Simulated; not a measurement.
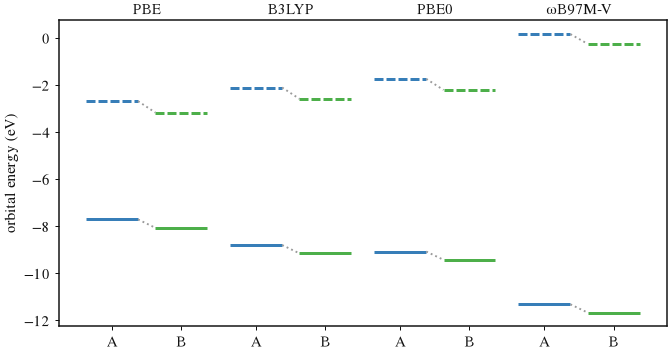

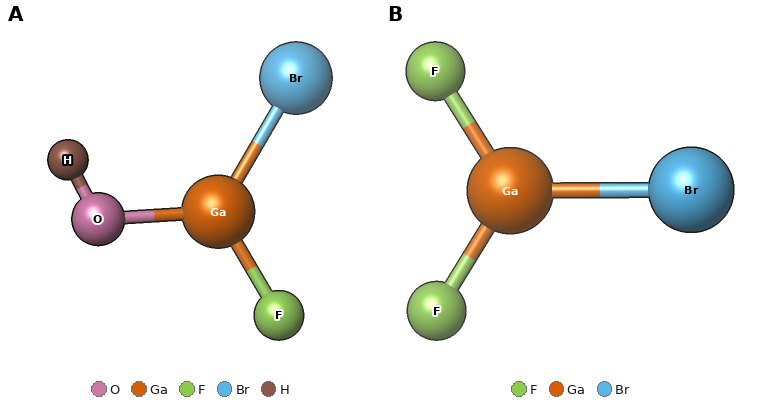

One change: A, GaHOBrF (SMILES [OH][Ga]([F])[Br]), becomes B, GaBrF₂ (SMILES [F][Ga]([F])[Br]). OH on Ga is replaced by F. HOMO (solid) and LUMO (dashed) computed in def2-TZVPP at PBE0-D4/def2-TZVP geometries, both minima by their frequencies, gas phase. Empty levels above zero depend strongly on the basis.

Question: What does the change do to HOMO and LUMO?

Answer: PBE: the HOMO falls by 0.36 eV, the LUMO falls by 0.48 eV, and the separation goes from 5.02 to 4.90 eV. B3LYP: the HOMO falls by 0.35 eV, the LUMO falls by 0.48 eV, and the separation goes from 6.69 to 6.56 eV. PBE0: the HOMO falls by 0.35 eV, the LUMO falls by 0.47 eV, and the separation goes from 7.34 to 7.22 eV. ωB97M-V: the HOMO falls by 0.35 eV, the LUMO falls by 0.41 eV, and the separation goes from 11.48 to 11.42 eV.

Question: Do the functionals agree on the effect?

Answer: They agree on the direction for both levels; the HOMO shift lies between −0.36 and −0.35 eV and the LUMO shift between −0.48 and −0.41 eV, while the separations themselves differ by up to 6.5 eV between functionals.
